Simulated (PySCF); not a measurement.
# Geometry relaxation, with input and output: CH$_{6}$ClGe$_{2}$

CH$_{6}$ClGe$_{2}$, multiplicity 2, SMILES Cl[C]([GeH3])[GeH3], computed with PBE0-D3(BJ)/def2-SVP geometry optimisation, gas phase (PySCF 2.14.0).

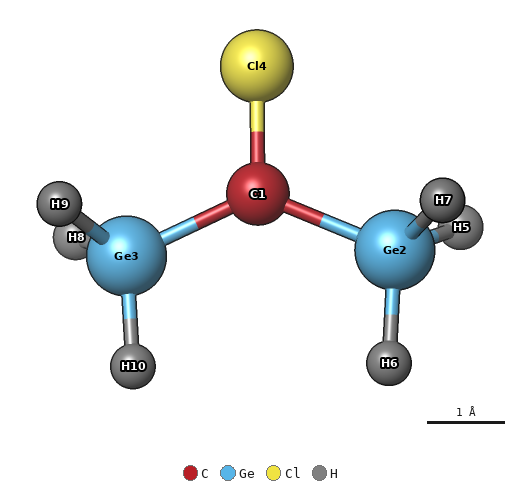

Fig. 1: The input geometry (ball-and-stick view, seen at a tilt; atoms are numbered from 1 in the order of the input). Sticks mark near contacts. Bond lengths as drawn: C–Cl 1.69 Å, C–Ge 1.90 to 1.96 Å and Ge–H 1.47 to 1.53 Å.

## Input file
```
{"job": {"xc": "PBE0", "basis": "def2-SVP", "d3": "d3bj", "grid": 2, "kind": "geom", "shake": 0.01}, "charge": 0, "multiplicity": 2}
C      0.114144    -0.319498     0.456592
Ge    -1.518870     0.756341     0.549707
Ge     1.421219    -0.534822    -0.909693
Cl     0.416342    -1.212566     1.856088
H     -2.694926    -0.133907     0.791936
H     -1.708355     1.520800    -0.723125
H     -1.420282     1.713489     1.702441
H      1.521388    -1.965990    -1.318041
H      2.785571    -0.169139    -0.330893
H      1.125321     0.319710    -2.073537
```

The first line tells a small driver script what to run in PySCF; the rest is the geometry in Å.

Run on 1 CPU thread, shared host.

Command:
```bash
OMP_NUM_THREADS=1 python <driver script> task.json out
```

## The program's output
```
step   0  E = -4654.42449063  max force = 0.019064
step   1  E = -4654.43024688  max force = 0.005140
step   2  E = -4654.43061461  max force = 0.000645
step   3  E = -4654.43062935  max force = 0.000370
optimisation converged
```

## Trajectory as extended XYZ (Å, eV, eV/Å), 4 frames, from step=0 to step=3
```
10
Properties=species:S:1:pos:R:3:forces:R:3 step=0 energy=-126653.34151
C     0.1141   -0.3195    0.4566   -0.9090   0.7093  -0.2881
Ge   -1.5189    0.7563    0.5497    0.8199  -0.3469  -0.1125
Ge    1.4212   -0.5348   -0.9097    0.5825   0.0478   0.5755
Cl    0.4163   -1.2126    1.8561    0.2072  -0.6295   0.9803
H    -2.6949   -0.1339    0.7919   -0.6365  -0.5704   0.1121
H    -1.7084    1.5208   -0.7231   -0.0512   0.3697  -0.7000
H    -1.4203    1.7135    1.7024    0.1163   0.4513   0.5626
H     1.5214   -1.9660   -1.3180   -0.0557  -0.9167  -0.2711
H     2.7856   -0.1691   -0.3309    0.2480   0.1453   0.1198
H     1.1253    0.3197   -2.0735   -0.3215   0.7401  -0.9786
10
Properties=species:S:1:pos:R:3:forces:R:3 step=1 energy=-126653.49815
C     0.2368   -0.4473    0.5979    0.1193  -0.0591   0.0465
Ge   -1.3636    0.6398    0.6261   -0.2643   0.1302   0.0975
Ge    1.5688   -0.6194   -0.8025    0.1561  -0.1194  -0.1263
Cl    0.5474   -1.3661    2.0335   -0.0405   0.0732  -0.1201
H    -2.5970   -0.2776    0.8543    0.1674   0.1484  -0.0428
H    -1.4985    1.3963   -0.7207    0.0442  -0.1202   0.1802
H    -1.2699    1.6509    1.8033   -0.0269  -0.1391  -0.1869
H     1.6367   -2.1018   -1.2650   -0.0080   0.2189   0.0613
H     2.9569   -0.2110   -0.2442   -0.1620  -0.0394  -0.0673
H     1.1854    0.2892   -1.9965    0.0146  -0.0936   0.1579
10
Properties=species:S:1:pos:R:3:forces:R:3 step=2 energy=-126653.50816
C     0.2410   -0.4468    0.5979    0.0203   0.0004   0.0331
Ge   -1.3653    0.6399    0.6299   -0.0204  -0.0053   0.0177
Ge    1.5718   -0.6226   -0.8021   -0.0031  -0.0214  -0.0327
Cl    0.5477   -1.3665    2.0290   -0.0130   0.0063  -0.0157
H    -2.5928   -0.2643    0.8498    0.0045   0.0001  -0.0042
H    -1.4869    1.3836   -0.7101    0.0096   0.0003  -0.0151
H    -1.2788    1.6485    1.7908    0.0032   0.0010  -0.0023
H     1.6392   -2.0905   -1.2653   -0.0020   0.0056   0.0033
H     2.9502   -0.2128   -0.2535    0.0109   0.0091   0.0076
H     1.1770    0.2843   -1.9802   -0.0101   0.0038   0.0083
10
Properties=species:S:1:pos:R:3:forces:R:3 step=3 energy=-126653.50856
C     0.2434   -0.4495    0.6049    0.0134   0.0037   0.0191
Ge   -1.3622    0.6387    0.6292   -0.0045  -0.0055   0.0061
Ge    1.5690   -0.6218   -0.8010    0.0017  -0.0095  -0.0035
Cl    0.5471   -1.3711    2.0347   -0.0087   0.0065  -0.0163
H    -2.5913   -0.2633    0.8445   -0.0052  -0.0034  -0.0008
H    -1.4731    1.3771   -0.7151    0.0037   0.0006  -0.0065
H    -1.2788    1.6509    1.7867    0.0000   0.0052   0.0032
H     1.6366   -2.0879   -1.2675    0.0017  -0.0050  -0.0014
H     2.9491   -0.2082   -0.2576    0.0033   0.0030  -0.0003
H     1.1632    0.2880   -1.9727   -0.0054   0.0043   0.0003
```

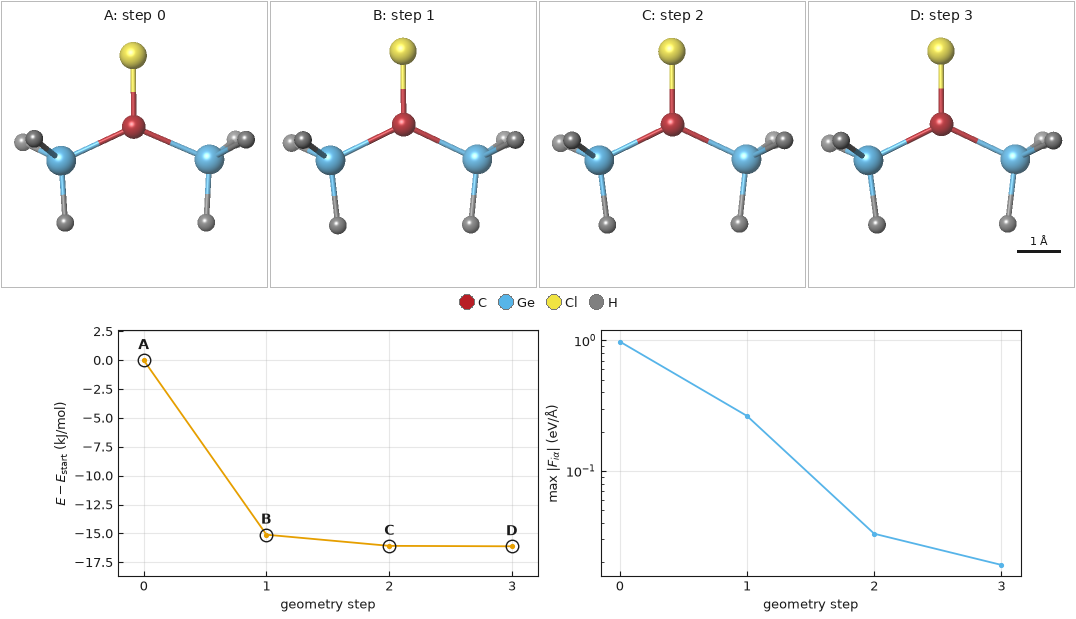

Fig. 2: Frames of the relaxation (ball-and-stick view, seen on its broad side) above the curves, on which the letters mark them (steps are counted from 0).

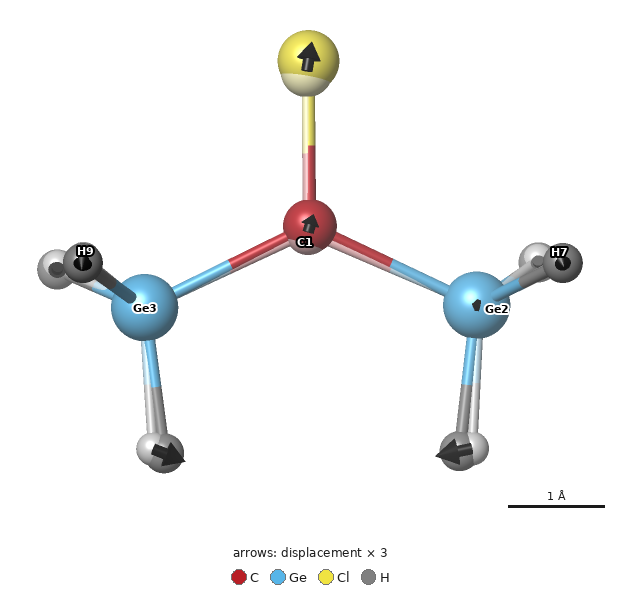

Fig. 3: Start (faint) and end (solid) with the displacements as black arrows, magnified 3 times (ball-and-stick view, seen on its broad side). The two geometries are laid on each other by the best rigid fit. After 3 geometry steps the energy has fallen by 16.1 kJ/mol. Largest force component: 0.98 eV/Å at the start, 0.019 eV/Å at the end. The atom that moves furthest after the best rigid fit is H6 (0.13 Å). Largest moves by element: H 0.13 Å, Cl 0.11 Å, C 0.07 Å, Ge 0.03 Å. Among the contacts that change: Ge3–H10 1.474 → 1.538 Å, Ge2–H5 1.495 → 1.540 Å, Ge2–H6 1.497 → 1.538 Å, C1–Cl4 1.687 → 1.728 Å. Among the angles that change: Ge2–C1–Ge3 132.0° → 128.6°, H8–Ge3–H9 105.9° → 108.9°, C1–Ge3–H10 111.3° → 108.6°. (Atoms are counted from 1 in the order of the input.)

## Summary

| quantity | value |
| --- | --- |
| outcome | converged |
| total energy | −4654.430629 hartree |
| ⟨S²⟩ | 0.756 |
| dipole moment | 0.78 D |
| point group | C2 |
| wall time | 46 s |
| peak memory | 0.61 GiB |

Hardware: one thread of Intel Xeon 6975P-C. The machine was shared with other jobs.
